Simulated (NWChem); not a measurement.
**Energy and gradient calculation, with input and output: GeHF**

System: GeHF.
Method: M06-2X/aug-cc-pVDZ, RKS (NWChem 7.3.0).

The geometry comes from this level: PBE0-D4/def2-TZVP.

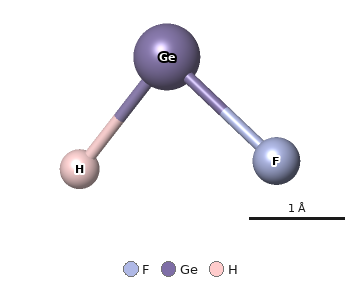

**Figure 1.** The structure (ball-and-stick view, seen at a tilt). Sticks mark near contacts. Bond lengths as drawn: F–Ge 1.76 Å and Ge–H 1.61 Å.

Input file:
```python
from ase.io import read
from ase.calculators.nwchem import NWChem

mol = read('work.xyz')

calc = NWChem(
    label='work',
    theory='dft',
    memory='2200 mb',
    basis='aug-cc-pVDZ',
    basispar='spherical bse',
    dft={'xc': 'm06-2x', 'mult': '1', 'grid': 'xfine', 'convergence': 'energy 1e-08', 'iterations': '100', 'mulliken': None},
)
mol.calc = calc

forces = mol.get_forces()
print("Total energy (eV):", round(mol.get_potential_energy(), 6))
print("forces (eV/A):")
for s, f in zip(mol.symbols, forces):
    print(f"{s:2s} {f[0]:10.5f} {f[1]:10.5f} {f[2]:10.5f}")
print("dipole (e A):", mol.get_dipole_moment().round(4))
```

File work.xyz:
```
3
FGeH gradient
F      0.672100     1.012600     0.469700
Ge    -0.657900     0.195200    -0.335600
H     -0.025200    -1.272700    -0.147400
```

File work.nwi:
```
title "work"

permanent_dir work

scratch_dir work

start work

geometry units angstrom nocenter noautosym noautoz
  F  6.7210000000000003e-01 1.0125999999999999e+00 4.6970000000000001e-01
  Ge -6.5790000000000004e-01 1.9520000000000001e-01 -3.3560000000000001e-01
  H  -2.5200000000000000e-02 -1.2726999999999999e+00 -1.4740000000000000e-01
end

memory 2200 mb

basis spherical bse noprint
   * library aug-cc-pVDZ
end

dft
  xc m06-2x
  mult 1
  grid xfine
  convergence energy 1e-08
  iterations 100
  mulliken
end

task dft gradient
```

Hardware: 1 thread of Intel Xeon @ 2.50GHz (Skylake/Cascade Lake), 16 GiB of memory available, shared host.

Launch command:
```bash
export ASE_NWCHEM_COMMAND="nwchem PREFIX.nwi > PREFIX.nwo"
python run.py
```

Log:
```
Total energy (eV): -59250.204954
forces (eV/A):
F     0.35985    0.22605    0.21839
Ge   -0.34628   -0.24719   -0.21325
H    -0.01358    0.02113   -0.00514
dipole (e A): [-0.3001 -0.1917 -0.1824]
```

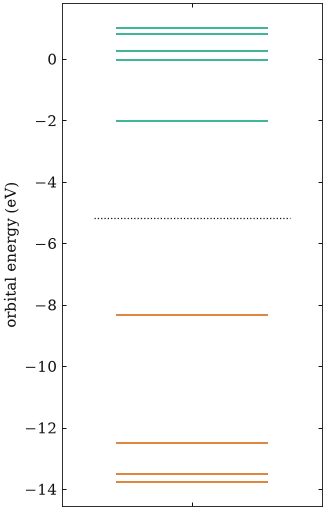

**Figure 2.** Orbital energies near the frontier; the dotted line parts filled from empty levels, and levels within 0.02 eV of each other stand side by side. Highest filled −8.34 eV, lowest empty −2.03 eV, 6.31 eV apart.

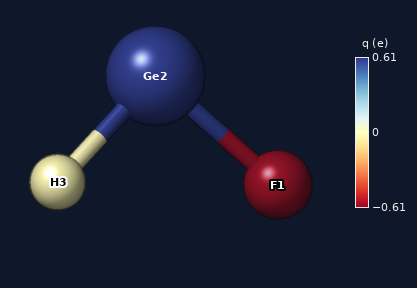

**Figure 3.** Mulliken charges, as the colour of each atom (ball-and-stick view, seen at a tilt; atoms are numbered from 1 in the order of the input). By element: F −0.56, Ge +0.58 and H −0.02 e.

Results in brief:

```csv
quantity,value
outcome,converged
total energy,−2177.404889 hartree
basis functions,68
largest force,0.478 eV/Å
HOMO,−8.34 eV
LUMO,−2.03 eV
dipole moment,1.92 D
wall time,89 s
peak memory,0.12 GiB
```
